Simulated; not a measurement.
## Electronic structure of CH₆N₂Si···H₂O in real space

Input

```
crystal:
  periodic: [false, false, false]
  atoms:
    - { symbol: H, position_ang: [0.306797, 1.060026, 1.359634] }
    - { symbol: "N", position_ang: [0.061572, 0.083303, 1.173517] }
    - { symbol: C, position_ang: [-0.12798, -0.279081, -0.131335] }
    - { symbol: Si, position_ang: [-0.90236, -1.989015, -0.491266] }
    - { symbol: "N", position_ang: [0.199462, 0.536336, -1.091287] }
    - { symbol: H, position_ang: [0.832052, 2.566286, -0.187952] }
    - { symbol: O, position_ang: [1.167915, 3.016059, 0.615597] }
    - { symbol: H, position_ang: [-0.332687, -0.462782, 1.933357] }
    - { symbol: H, position_ang: [-0.816435, -2.927801, 0.680097] }
    - { symbol: H, position_ang: [-0.171422, -2.566479, -1.665464] }
    - { symbol: H, position_ang: [-2.34691, -1.81179, -0.857111] }
    - { symbol: H, position_ang: [0.048718, 0.109682, -2.013609] }
    - { symbol: H, position_ang: [2.081178, 2.665254, 0.675924] }
magnetization:
  spin_polarized: true
basis:
  gaussian: { orbitals: "6-31G*" }
hamiltonian:
  xc: pbe
  dispersion: d4
relax:
  f_tol: 0.03
  max_steps: 50
output:
  orbitals: {}
```

Launched as:

```sh
dft run input.yaml --threads 4 --pin off --max-ram 5120MiB --backend cpu --events-out ev --progress --plain --runs-dir out
```

The fields are those of the run's last geometry, not of the input's.

Theory: UKS PBE-D4/6-31G* in the program.

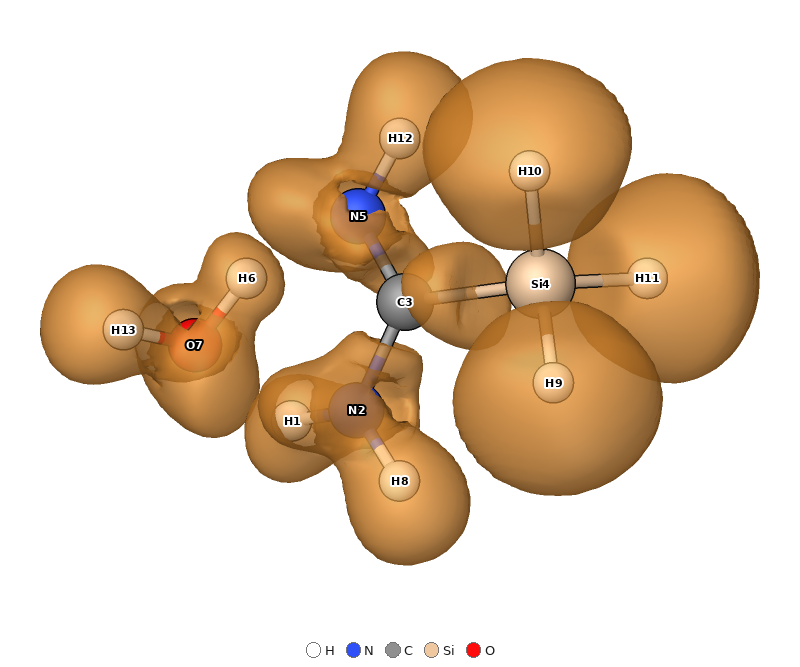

Figure 1. Isosurface of the electron localisation function at 0.75 (orange), seen at an oblique angle. Only the valence region is drawn (cores and ρ < 0.01 e/Å³ removed).

Describe the localisation domains.

The ELF exceeds this value in one region between bonded C–Si atoms (shared pairs), three regions around hydrogen nuclei, two joined regions spread over several atoms (H, N), in which their bonds and any lone pairs are merged and one joined region spread over several atoms (H, O), in which their bonds and any lone pairs are merged. Profiles from the grid: N5···H6 (1.83 Å): the ELF dips to about 0.20 between them (a closed-shell contact with the geometry of a hydrogen bond). C–N (1.31 Å): the ELF peaks at about 0.90 between the atoms: localised, covalent bonding.

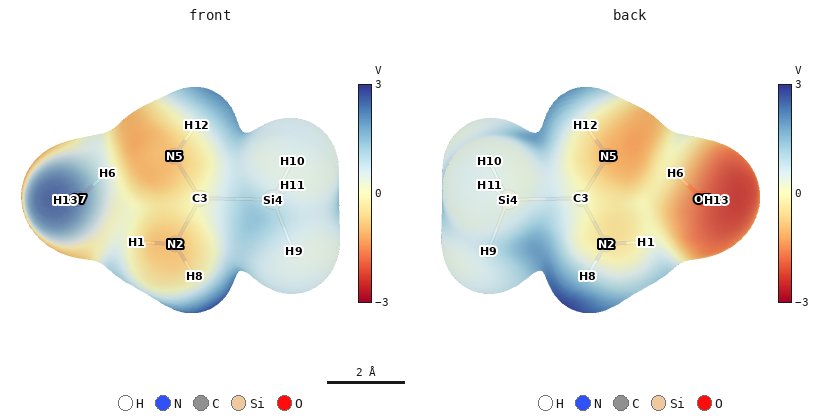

Figure 2. The electrostatic potential painted on the density surface at 0.004 e/bohr³, seen from the front and from behind; the colour scale runs from red (negative) to blue (positive).

Describe the electrostatic potential map.

The most negative region (about −2.3 V) lies over O7, the most positive (about +2.7 V) over H8. O7 is a likely acceptor of a hydrogen bond.

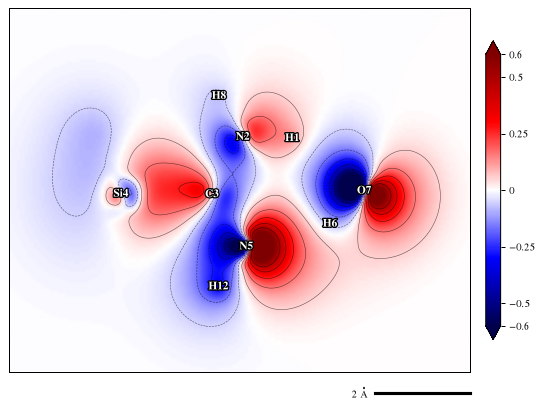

Figure 3. The HOMO−1 on the plane of atoms C3, N5 and H12 (values in Å⁻³ᐟ²; the overall sign is arbitrary).

Describe this orbital and give its energy.

It lies mainly on O7 (about 35 %), N5 (about 35 %), C3 (about 5 %) and Si4 (about 5 %). Its energy is −5.69 eV.

Cost: the PBE-D4/6-31G* relaxation behind this (13 atoms in its input) took 27 s of wall time on 4 threads of Arm Neoverse N1, with a peak memory of 0.19 GiB. The host was shared with other jobs. The program was a development build.
